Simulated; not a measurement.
# Calculations on TiH$_{3}$SOClF$_{2}$

Part 1: Relaxation

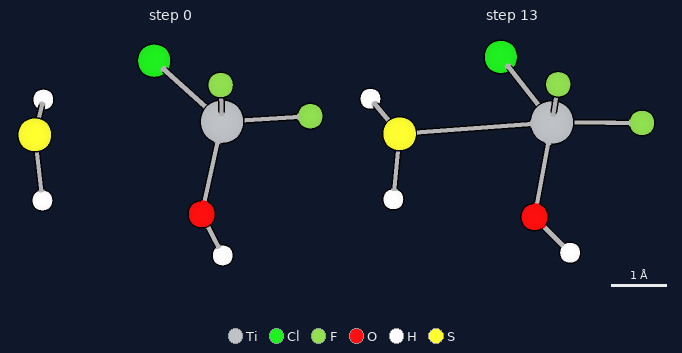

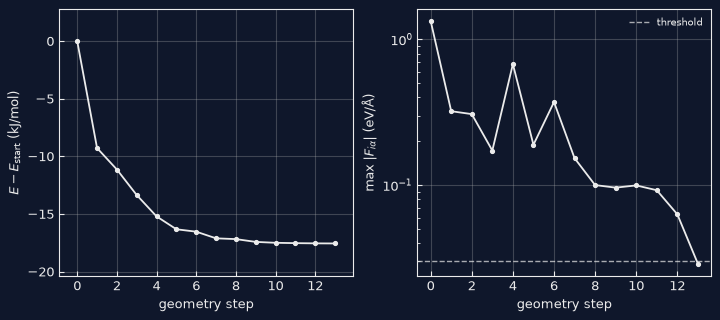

First and last geometry of a relaxation of TiH3SOClF2, with the history of the run. A ball-and-stick model, seen face on.

The run was meant to prepare an end point of a later path (reaction) calculation, from a guessed geometry; whether the relaxed structure still is that end point isn't judged here.

All numbers below come from RKS PBE0-D4/def2-SVP. Settings: no spin polarisation; force threshold 0.03 eV/Å; at most 50 steps.

Did the run converge, and what did it change?

Answer. It converged. Over 13 geometry steps the energy falls by 17.6 kJ/mol. Largest force component: 1.3 eV/Å at the start, 0.029 eV/Å at the end. The atom that moves furthest after the best rigid fit is the S atom (0.44 Å). By element the largest moves are S 0.44 Å, H 0.27 Å, F 0.22 Å, Ti 0.20 Å, O 0.17 Å, Cl 0.13 Å. Some distances before and after: S–Ti 3.595 → 2.964 Å, Cl–Ti 2.328 → 2.222 Å, H–S 1.379 → 1.350 Å, O–Ti 1.747 → 1.774 Å. New bonds form, among them: S–Ti (3.60 → 2.96 Å). Among the angles between lasting bonds that change: Ti–O–H 132.7° → 123.5°, F–Ti–O 105.2° → 99.3°, F–Ti–F 106.7° → 101.6°. Among other motions, groups turn about O–Ti by about 20°.

```
step  E − E(0), kJ/mol  largest force component, eV/Å
   0              0.00                         1.3404
   1             -9.28                         0.3218
   2            -11.14                         0.3074
   3            -13.36                         0.1728
   4            -15.21                         0.6775
   5            -16.32                         0.1894
   6            -16.53                         0.3720
   7            -17.11                         0.1533
   8            -17.18                         0.1002
   9            -17.42                         0.0962
  10            -17.50                         0.0997
  11            -17.53                         0.0924
  12            -17.55                         0.0631
  13            -17.56                         0.0289
```

Limits of the set-up: the start holds two separate molecules, 2.6 Å apart at their closest, whose relative position is a soft coordinate.

Part 2: Relaxation

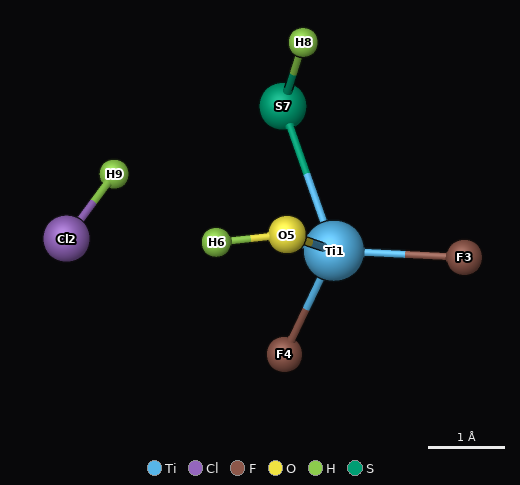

TiH$_{3}$SOClF$_{2}$, before the relaxation. Style: ball-and-stick. Shown at a tilt.

The run was meant to prepare an end point of a later path (reaction) calculation, from a guessed geometry; whether the relaxed structure still is that end point isn't judged here.

Method: RKS PBE0-D4/def2-SVP.

Input file:
```yaml
crystal:
  periodic: [false, false, false]
  atoms:
    - { symbol: Ti, position_ang: [0.471767, -0.479603, -0.407222] }
    - { symbol: Cl, position_ang: [-1.23981, -0.682089, 2.725286] }
    - { symbol: F, position_ang: [0.9942, -0.522071, -2.054175] }
    - { symbol: F, position_ang: [0.423212, 1.13692, 0.196395] }
    - { symbol: O, position_ang: [-1.057892, -1.316992, -0.313216] }
    - { symbol: H, position_ang: [-1.649341, -1.279499, 0.458047] }
    - { symbol: S, position_ang: [1.996248, -1.659205, 0.991117] }
    - { symbol: H, position_ang: [1.530114, -2.865803, 0.576318] }
    - { symbol: H, position_ang: [0.005102, -1.145658, 2.57135] }
basis:
  gaussian: { orbitals: def2-SVP }
hamiltonian:
  xc: pbe0
  dispersion: d4
relax:
  f_tol: 0.03
  max_steps: 50
output:
  orbitals: {}
```

Run as
```bash
dft run input.yaml --threads 4 --pin off --max-ram 5120MiB --backend cpu --events-out ev --progress --plain --runs-dir out
```

> What does the optimiser find from here?

Over 13 accepted moves (14 points after the start) the energy falls by 8.63 kJ/mol. The largest force component goes from 0.83 to 0.019 eV/Å. The line search rejected the trial step at point 13 of the run, counted from 0. The largest move after the best rigid fit is that of Cl2, 0.64 Å. Largest moves by element: Cl 0.64 Å, F 0.47 Å, O 0.33 Å, S 0.32 Å, H 0.28 Å, Ti 0.13 Å. Near-neighbour distances that change, for instance: Ti1–Cl2 3.575 → 3.952 Å, Ti1–S7 2.381 → 2.328 Å, Cl2–H9 1.337 → 1.315 Å, Ti1–O5 1.746 → 1.739 Å. Among the angles between lasting bonds that change: Ti1–O5–H6 123.8° → 128.9°, F3–Ti1–F4 111.4° → 114.1°, F4–Ti1–O5 113.9° → 111.8°. Among other motions, groups turn about Ti1–O5 by about 25°. Cost: 43 s on 4 threads of Arm Neoverse V2, with other jobs on the host, peak memory 0.36 GiB.

The structure at the end:

```xyz
9

Ti    0.5129   -0.4120   -0.5120
Cl   -1.3013   -1.2969    2.8861
F     1.0073   -0.8748   -2.1080
F     0.6420    1.2842   -0.1953
O    -1.0958   -1.0029   -0.2200
H    -1.5838   -1.0633    0.6236
S     1.8305   -1.4189    1.1218
H     1.5134   -2.6551    0.6632
H    -0.0517   -1.3744    2.4846
```

After the run, drawn alike:

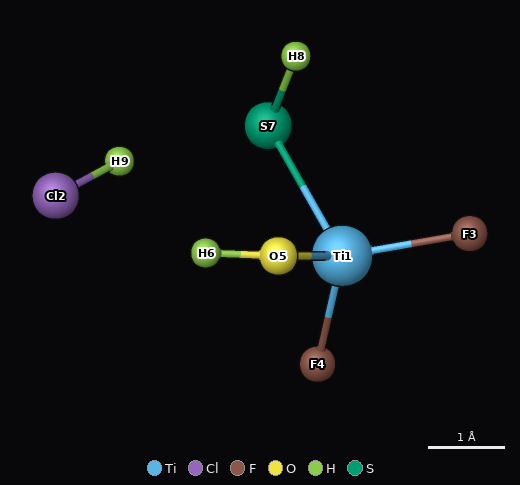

Limits of the set-up: the start holds two separate molecules, 2.4 Å apart at their closest, whose relative position is a soft coordinate.

Part 3: Path

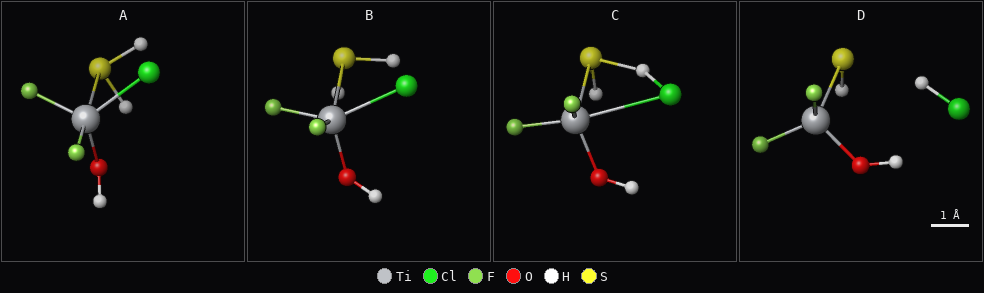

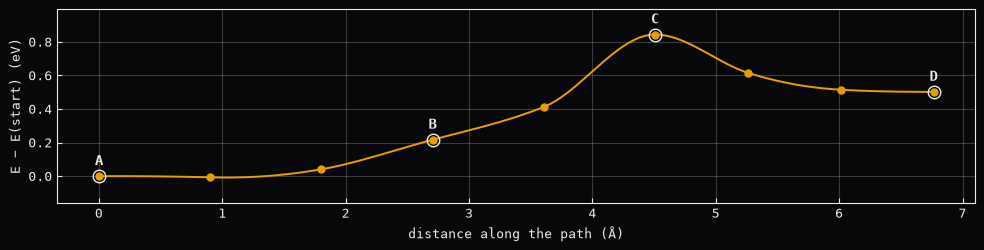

A nudged-elastic-band calculation for TiH$_{3}$SOClF$_{2}$. Images are numbered from 0 (start) to 8 (end). Frames A to D are images 0, 3, 5, 8. A ball-and-stick model, seen from a free direction.

Level of theory: RKS PBE0-D4/def2-SVP. Run with 7 movable images; climbing image; force threshold 0.05 eV/Å; iteration limit 60; starting path through a guess of the saddle point.

**What happens along the path, and what is the barrier?**

Breaking: H–S (1.35 → 2.32 Å), Cl–Ti (2.22 → 3.95 Å). Forming: Cl–H (2.92 → 1.31 Å). The highest point, image 5, lies 0.84 eV above the start and 0.34 eV above the end; the end is at +0.50 eV relative to the start. Image 1 lies below both ends, at −0.01 eV, which points to an intermediate minimum that so few images don't resolve. The band converged in 19 iterations. The largest component of the band force went from 38 to 0.019 eV/Å. The climbing image converged on the top of the path. Its vibrational analysis gives one imaginary mode (339i cm⁻¹), as a transition state must have.

The run took 5.8 min on 4 threads of Arm Neoverse V2, with other jobs on the host, peak memory 0.37 GiB.
